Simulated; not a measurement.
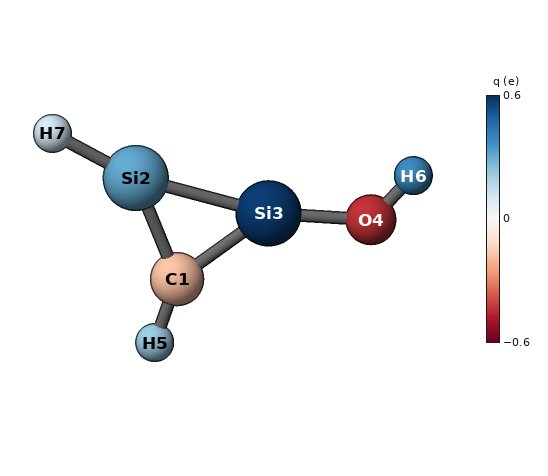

Atoms are coloured by their Mulliken charges. State: charge +1, singlet. The geometry was computed by an optimisation with PBE0-D4/def2-TZVP. No frequency run is at hand to confirm it as a minimum. Properties computed with RKS PBE0-D4/def2-TZVP.

Q: Which atom carries the highest charge (most positive or least negative)?

A: Si3 (0.57 e).

Q: And the lowest?

A: O4 (−0.43 e).

Give the Mulliken charges atom by atom.

| atom | value (e) |
| --- | --- |
| C1 | −0.18 |
| Si2 | 0.31 |
| Si3 | 0.57 |
| O4 | −0.43 |
| H5 | 0.22 |
| H6 | 0.39 |
| H7 | 0.12 |

Mulliken values depend strongly on the basis set and can even reverse the polarity of a bond.

Timing: the PBE0-D4/def2-TZVP run behind this (7 atoms in its input) took 23 s of wall time on 2 threads of Arm Neoverse V2. The host was shared, and the program was a development build.
